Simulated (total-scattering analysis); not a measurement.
# The fcc solid solution Ni₀.₅₆Cu₀.₄₄ from 100 to 1940 K: peaks of G(r) and thermal motion

500 atoms of the fcc solid solution Ni₀.₅₆Cu₀.₄₄ were heated step by step at zero pressure. The method: classical molecular dynamics, EAM Cu-Ni potential (Onat and Durukanoglu, J. Phys.: Condens. Matter 26, 035404 (2014)). On the left stands the X-ray G(r) at four temperatures, each an average over 5.2 ps, on the right the mean square displacement along one direction.

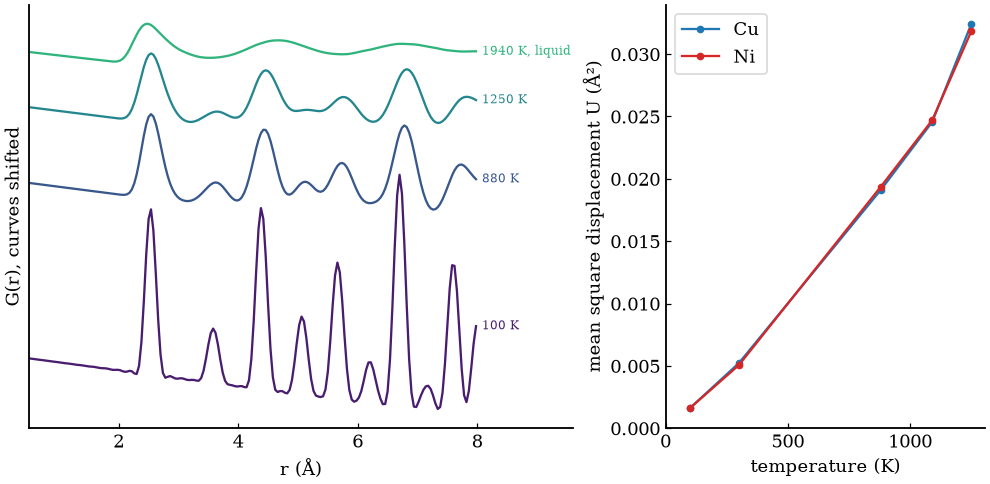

The peaks of G(r) are the distances between atoms; small ripples between them can come from the limited range of Q. Heating makes them wider and lower, since every atom swings further: U of Ni grows from 0.0051 Å² at 300 K to 0.032 Å² at 1250 K. Over that range T rises 4.2-fold and U between 6.2-fold (Cu) and 6.3-fold (Ni), more than in proportion, since the vibrations aren't quite harmonic. The motion is classical, so U goes to zero with the temperature; real atoms keep their zero-point motion. The crystal still holds at 1250 K, and the run at 1940 K is liquid. The melting point can't be read off from that: a small perfect crystal without a surface overheats, so it may even lie below 1250 K.

Unless a measurement is named, the values are calculated.

Measured cost: 21 s on 1 thread of AMD EPYC 9R45 (Zen 5), shared host (LAMMPS, dynamics of 29500 steps in all, Cu109Ni141, 500 atoms).
